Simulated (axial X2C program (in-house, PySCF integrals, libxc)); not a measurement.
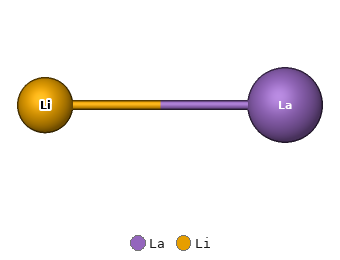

**Figure 1.** The molecule at the reference distance of 3.112 Å.

**Run report: LaLi⁺, relativistic diatomic calculation**

System: LaLi⁺, single determinant with Ω = 5/2 (not the lowest found). The distance is the PBE0 minimum at charge 1.
Method: expectation values, HF and Kohn-Sham, two-component X2C with atomic mean-field Coulomb and Gaunt terms, La dyall-cv3z, Li dyall-cv3z (cores contracted) (axial X2C program (in-house, PySCF integrals, libxc)).

**Input**
```
{"zs": [57, 3], "q": 1, "bas": ["dyall-cv3z", "dyall-cv3z"], "r0": 3.13, "levels": ["PBE0", "HF", "BP86", "BHandHLYP", "PBE50"], "nst": 3}
```

The line is the task of a batch: nuclear charges, charge, bases, the levels to run, a first guess of the distance and further settings. This report covers the levels named above. The log is that of the reference distance.

Hardware: 1 thread of AMD EPYC (Zen 2), 12 GiB of memory available, shared host.

Launched within a batch (the task file carries these settings):
```bash
python <driver script> task.json out
```

**Log**
```
two-component X2C + atomic mean field  PBE0
basis functions 194  fitting functions 914  grid points 5088
iter        total energy     max residual
   1      -8495.994501736     2.18e+00
   2      -8496.075515770     6.79e-03
   3      -8496.075530719     2.31e-03
   4      -8496.075565721     3.02e-04
   5      -8496.075565848     2.78e-04
   6      -8496.075567456     4.01e-05
   7      -8496.075567470     1.94e-05
   8      -8496.075567481     1.61e-05
   9      -8496.075567507     4.38e-06
  10      -8496.075567508     3.39e-06
converged
one-electron -11624.41856999  Coulomb 3311.97763823  exact exchange -51.04853176  xc functional -156.06142718  nuclear repulsion 29.07753955  atomic mean-field constant -5.60221635
```

**Expectation values by level of theory**

```csv
quantity,PBE0,HF,BP86,BHandHLYP,PBE50
effective field for an electron dipole moment (GV/cm),0.551,−7.78,0.720,−0.0593,0.265
field gradient at the first nucleus (a.u.),0.647,0.609,0.374,0.992,0.945
field gradient at the second nucleus (a.u.),−0.0174,−0.0133,−0.0173,−0.0164,−0.0173
"A∥/gI, first nucleus (MHz)",318,723,480,114,270
"A∥/gI, second nucleus (MHz)",−1.92,−20.9,−3.17,−0.619,−1.48
```

Each column comes from one determinant, in a basis with contracted cores. The levels disagree widely: the effective field runs from −7.78 to 0.720 GV/cm, A∥/gI at the first nucleus runs from 114 to 723 MHz, A∥/gI at the second nucleus runs from −20.9 to −0.619 MHz and the field gradient at the first nucleus runs from 0.374 to 0.992 a.u. They may not all have settled in the same state, and these values aren't reliable properties of the molecule.

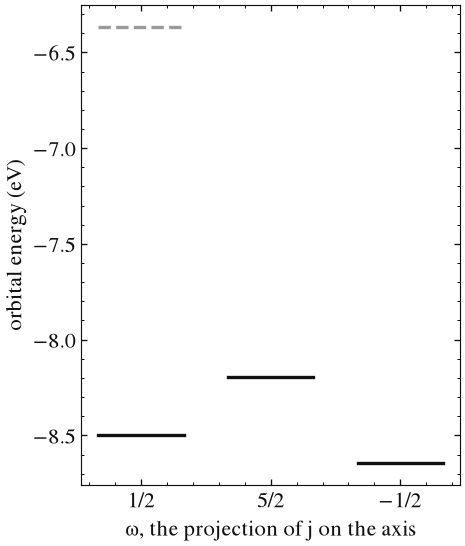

**Figure 2.** Orbital energies (PBE0) near the frontier at 3.11 Å, filled (solid) and empty (dashed). The highest filled spinor (5/2; 100 % La d) lies at −8.20 eV, the lowest empty one (1/2; 73 % La d, 19 % La s) at −6.37 eV.

**Summary**

- outcome: converged; the levels of theory disagree widely
- wall time: 5.4 s
- peak memory: 0.35 GiB
